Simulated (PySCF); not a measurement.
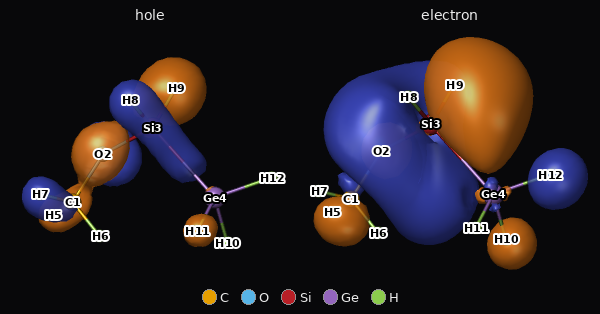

CH8GeOSi, SMILES `CO[SiH2][GeH3]`. Leading natural transition orbital pair of S₂ (TDA singlet states); the surfaces enclose about 70 % of each orbital's density.

PySCF calculation, M06-2X/6-311G**, gas phase; geometry: GFN2-xTB. No frequency check shows the geometry to be a minimum. GFN2-xTB bond lengths at metals and heavier atoms can be off by up to 0.1 Å and shapes distorted, which carries into these values. Without diffuse functions Rydberg states are missing, so the states' numbers hold for this basis only.

The calculation's input:

```python
import numpy as np
from pyscf import gto, scf, dft, tdscf
from pyscf.scf import atom_ks, atom_hf
from scipy.linalg import block_diag

def solve(mol, dm0=None, hcore=None):
    mf = (dft.UKS if mol.spin else dft.RKS)(mol, xc='m062x')
    mf.grids.level = 3
    mf = mf.density_fit(auxbasis='def2-universal-jkfit')
    mf.conv_tol, mf.max_cycle = 1e-8, 80
    if hcore is not None:
        mf.get_hcore = lambda *args: hcore
    mf.kernel(dm0)
    if not mf.converged:
        mf = mf.newton().run(mf.mo_coeff, mf.mo_occ, max_cycle=30)
    assert mf.converged, 'SCF not converged'
    return mf

mol = gto.M(atom='''
C     -2.24546    -1.14657     0.11412
O     -1.94938     0.14401    -0.31516
Si    -0.67251     1.05564     0.08590
Ge     1.29760    -0.20559    -0.01351
H     -2.97177    -1.57922    -0.57519
H     -1.34579    -1.77297     0.12582
H     -2.67328    -1.12880     1.11990
H     -0.81657     1.60181     1.44266
H     -0.78577     2.08574    -0.93446
H      1.39221    -1.20862    -1.13111
H      1.60117    -1.05603     1.19202
H      2.55962     0.58514    -0.17345
''', basis='6-311g**', charge=0, spin=0, verbose=4)
mf = solve(mol)
td = mf.TDA()
td.nstates, td.singlet, td.conv_tol = 4, True, 1e-5
td.kernel()
td.analyze()
x, y = np.array([p[0] for p in td.xy]), np.array([p[1] + 0 * p[0] for p in td.xy])
f, mu = td.oscillator_strength(), td.transition_dipole()
nto = [td.get_nto(state=i + 1, verbose=4) for i in range(len(td.e))]
# spherically averaged free atoms, for the promolecule
atm = atom_ks.get_atm_nrks(mol, xc='m062x')
pro = block_diag(*[(atm[a[0]][2] * atm[a[0]][3]) @ atm[a[0]][2].T for a in mol._atom])
np.savez('result.npz', e=td.e, f=f, ok=td.converged, w=[n[0] for n in nto], nto=[n[1] for n in nto], x=x, y=y, c=mf.mo_coeff, occ=mf.mo_occ, eps=mf.mo_energy, pro=pro, mu=mu)
```

Launched as:

```sh
OMP_NUM_THREADS=1 python input.py
```

The run took 4.7 min on 1 thread of AMD EPYC 9R45 96-Core Processor (Zen 5) (shared host), peak memory 1 GiB.

Where does the state lie, and where do hole and electron sit?

Answer. 7.22 eV (172 nm), f = 0.020; the leading pair carries 98 %; hole on O2 (36 %), Si3 (19 %) and H9 (13 %), electron on Si3 (41 %), Ge4 (18 %) and O2 (9 %); their centroids lie 0.9 Å apart. In canonical orbitals it is mainly HOMO−1 → LUMO (92 %). The HOMO–LUMO gap is 9.48 eV.
